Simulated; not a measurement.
# Work function of I/Mo(100)

A slab of I/Mo(100) between vacuum on both sides (PBE, 5 × 5 k-points in the plane). The curve is the electrostatic potential energy of an electron, averaged over planes parallel to the surface; zero is the Fermi level.

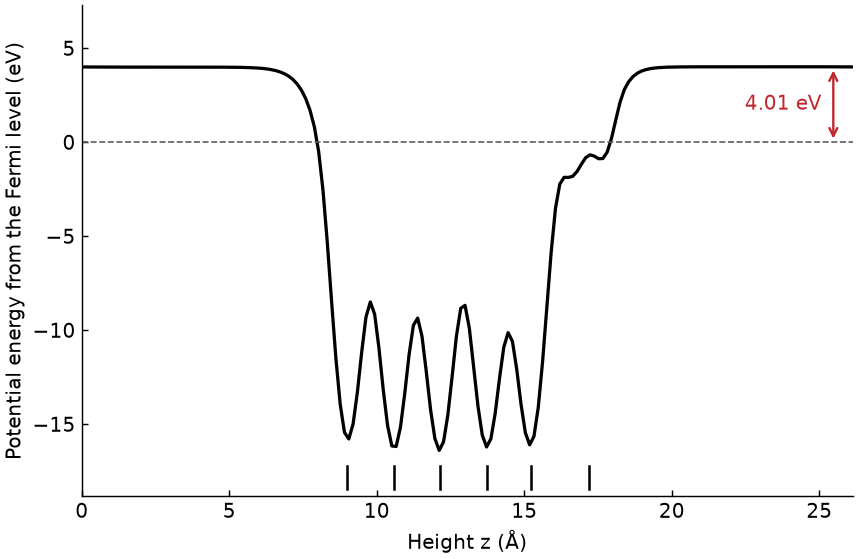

Away from the slab the potential is flat, and its height above the Fermi level is the work function: 4.01 eV on the upper face and 4.00 eV on the lower one. The ticks at the foot mark the six atomic layers, the adsorbate among them, 8.2 Å from the first to the last. There is one I atom to 19.8 Å² of surface. I sits on the upper face alone, in hollows; whether it would rather sit elsewhere isn't told here. The lower face is bare. Near the atoms the curve depends on how their cores are smoothed; only its flat parts count here. With so few layers the work function can still change by about a tenth of an eV as the slab grows.

Values given without a source come from calculations.

The run (relaxation of atoms and DOS, PBE, Mo10I, 22 atoms, k-mesh 5×5×1, cutoff 420 eV) took 4.1 min on 4 threads of Arm Neoverse V2, shared host.
